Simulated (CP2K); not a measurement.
Consider 1,2,3-triazole at its PBE geometry (Å).

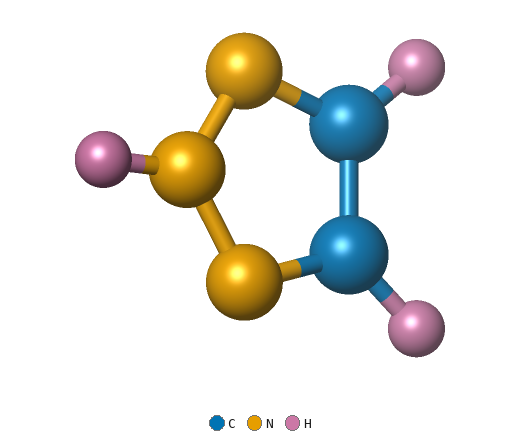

The molecule (carbon blue, nitrogen orange, hydrogen pink).

```xyz
8

C    -0.7870   -0.5906    0.2469
C    -0.6691    0.7308   -0.2172
N     0.6335    1.0178   -0.3851
N     1.2325   -0.1169   -0.0202
N     0.4426   -1.1225    0.3630
H    -1.6657   -1.1736    0.4972
H    -1.4284    1.4724   -0.4359
H     2.2417   -0.2174   -0.0488
```

Method: CP2K XAS_TDP, all-electron GAPW, PBEh(45%), aug-cc-pVDZ, TDA, no relativity.

Predict the bright core excitations at the N K edge.

Leading lines: N3 395.94 eV and N4 398.32 eV. The leading line of an atom is its first one with 35 % of the strongest within 2.5 eV of its lowest line over the strength cut. 

The first six lines of each atom with a strength over 0.0015:

```
                           atom  energy (eV)  states  strength, one atom
N3 (bonded to C and N), 2 alike       395.94       1              0.0541
                                      400.07       1              0.0049
                                      400.77       1              0.0031
                                      401.26       1              0.0022
                                      401.40       1              0.0065
                                      402.23       1              0.0349
       N4 (bonded to 2 N and H)       398.32       1              0.0380
                                      400.86       1              0.0170
                                      403.22       1              0.0057
                                      403.48       1              0.0183
                                      403.56       1              0.0032
                                      404.30       1              0.0080
```

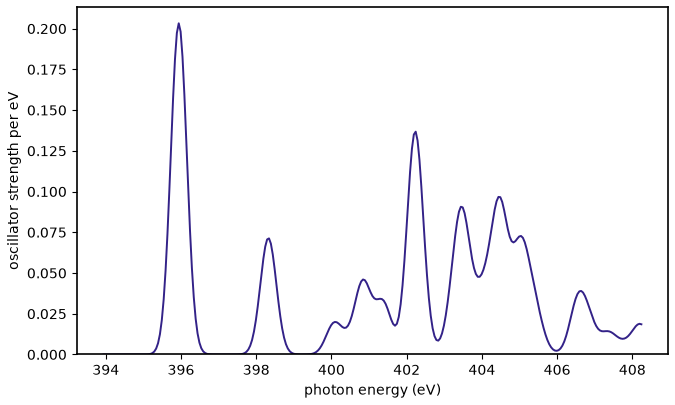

All atoms added, broadened by 0.5 eV.

Lines are vertical, at one geometry, with no vibrational structure. Without a correction of the core level, line positions, and the gaps between valence and Rydberg lines, follow the share of exact exchange. At this level such K lines come out 3 to 6 eV under measured ones. These values hold no scalar relativity, about 0.2 eV for N 1s. Rydberg lines, and the discretised continuum above threshold, depend on the basis and the box.

Cost of the run (CP2K, core-level spectrum, PBEh(45%), all-electron, C2H3N3, 8 atoms, basis aug-cc-pVDZ): 48 s of wall time on 2 threads of Arm Neoverse V2, shared host.

[Banner, clock and machine lines of the logs are left out without a mark of their own.]

[Logs are printed without paths, hosts, clocks, repeated set-up lines and the standing remarks that a program may print on its own settings, such as how far it seeks lower states.]

[Hosts, paths, dates, database ids (printed as entryN), source tags and the programs' standing remarks are cut or masked in the printed files.]
